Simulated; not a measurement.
# 1T-CaBr2 bilayer, AA: dipole of the cell against applied field, fitted and tested on a withheld row

System: 1T-CaBr2 bilayer, AA, 4 Br and 2 Ca in the cell. Cell as run: a = 4.234, b = 4.234, c = 27.472 Å, angles 90.0, 90.0, 120.0°, 6 atoms. From the study “1T-CaBr2 bilayer (AA) in a perpendicular field”.

Method: plane-wave DFT, r2SCAN-D4, built-in PAW; response to a field along the normal, atoms held. The program's warnings: xc potential rough in thin density. Semilocal functionals give gaps that are too small, and excitons are not included. Spin-orbit coupling is left out.

Results; the value marked ? is withheld:

```csv
applied field (V/Å),dipole of the cell (e·Å)
-0.25,-0.1759
-0.03,-0.0211
0,0.0000
0.03,0.0211
0.15,?
0.25,0.1759
```

**Question.** Fit the rows given and predict the dipole of the cell at applied field = 0.15 V/Å.

**Law.** In a weak field the induced dipole is proportional to the field, so the points should lie on a straight line whose intercept is the permanent dipole. In symbols, p = c0 + c1 F, with dipole of the cell in e·Å.

**Fit.** Least squares on 5 rows: the means are 0 for F and 0 for the value; the sums about the means are Sxx = 0.1268 and Sxy = 0.089216. So c1 = Sxy/Sxx = 0.703596 and c0 = 0 − c1 × 0 = 0.

```csv
applied field (V/Å),computed,fit,computed − fit
-0.25,-0.1759,-0.17590,0.00000
-0.03,-0.0211,-0.02111,0.00001
0,0.0000,0.00000,0.00000
0.03,0.0211,0.02111,-0.00001
0.25,0.1759,0.17590,0.00000
```

The slope, 0.704 e Å²/V, is the response of the cell; times 14.40 eV Å it is a polarisability volume α of 10.1 Å³. Over the cell's area of 15.53 Å², 4πα/A = 8.2 Å, which in a slab model is d (1 − 1/ε).

**Prediction.** At applied field = 0.15 V/Å the law predicts 0.10554 e·Å. The computed value is 0.1055 e·Å, within one unit of its last digit of the prediction. The row lies between fitted rows, so this is an interpolation. The miss is of the size of the rounding of the printed values.

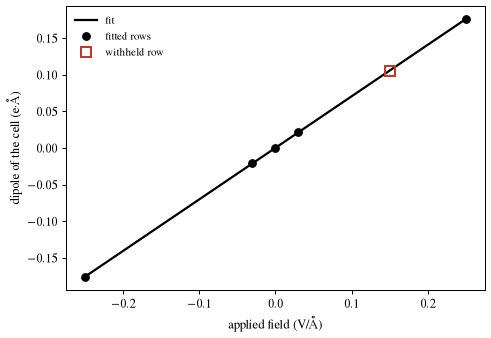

The rows, the fitted law and the withheld row.

Measured cost of this study's runs, whether or not they are used above (r2SCAN-D4, CaBr2, 6 atoms, k-mesh 12×12×1, cutoff 500 eV), all on 4 threads of Arm Neoverse V1, shared host:

| run | runs | wall time |
| --- | --- | --- |
| SCF, bands and DOS | 2 | 41 to 42 s each |
| SCF and bands | 4 | 33 to 35 s each |

[Logs are printed without paths, hosts, clocks, repeated set-up lines and the standing remarks that a program may print on its own settings, such as how far it seeks lower states.]

[Hosts, paths, dates, database ids (printed as entryN), source tags and the programs' standing remarks are cut or masked in the printed files.]

[Maps of the electrostatic potential energy from the program leave out the sawtooth potential of an applied field or a dipole correction, so their vacuum need not be flat; planar profiles and work functions include it.]
